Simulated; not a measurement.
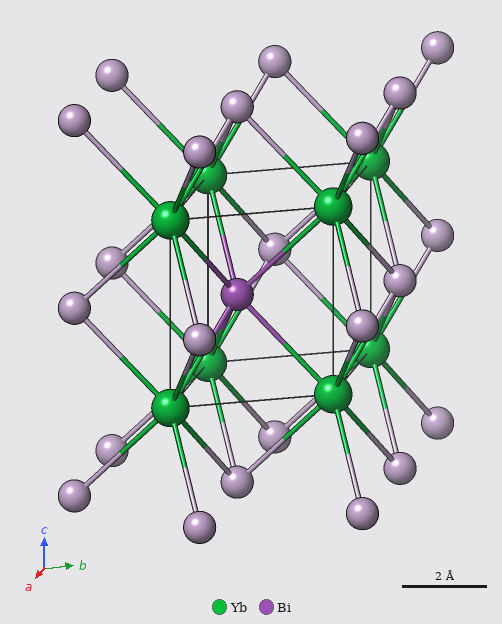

This ball-and-stick model is shown slightly off an axis. Atoms at the boundary of the conventional unit cell (the box) are drawn once for each face, edge or corner they touch. Bonded neighbours in the next cells are drawn too, in fainter colours.

YbBi, tungsten carbide (WC) type, space group P-6m2 (No. 187), a = 4.076 Å, b = 4.076 Å, c = 4.663 Å, α = 90.00°, β = 90.00°, γ = 120.00°. Its origin is a structure type filled with these elements by a generator (whether the compound takes this form wasn't checked). Earlier steps of the study, as a rule a relaxation of our own, may have changed the cell and positions, so they can lie some per cent off the listed ones. It was run through an electronic-structure code as a DFT input.

This one geometry was computed with an electronic-structure code (DFT, plane waves, PAW) at four levels of theory: PBE+U (U_eff = 6.00 eV on Yb f), PBE+U (U_eff = 3.00 eV on Yb f), PBE+U (U_eff = 1.00 eV on Yb f) and PBE+U (U_eff = 5.00 eV on Yb f).

Question: How does the band gap change with the level of theory?

Answer: All levels give a metal.

Question: Collect the results in a table.

Answer:
| level | cutoff (eV) | k-mesh of the run's cell | gap (eV) | pressure (GPa) | absolute moment (μB/atom) |
| --- | --- | --- | --- | --- | --- |
| PBE+U (U_eff = 6.00 eV on Yb f) | 420 | 8×8×8 | metal | 0.0 | 0.00 |
| PBE+U (U_eff = 3.00 eV on Yb f) | 420 | 8×8×8 | metal | -0.5 | 0.00 |
| PBE+U (U_eff = 1.00 eV on Yb f) | 420 | 8×8×8 | metal | -1.0 | 0.00 |
| PBE+U (U_eff = 5.00 eV on Yb f) | 420 | 8×8×8 | metal | -0.1 | 0.00 |

Gaps are taken on the k-mesh, the band path or extra points of each run.

Timing: 4 timed runs behind this (inputs of 2 atoms) took 10 to 50 s of wall time each, on 2 threads of Arm Neoverse V2. Launch command: `dft run input.yaml --threads 2 --pin off --max-ram 2662MiB --backend cpu --events-out ev --progress --plain --runs-dir out`. The hosts were shared, so the times are rough. The program was a development build.
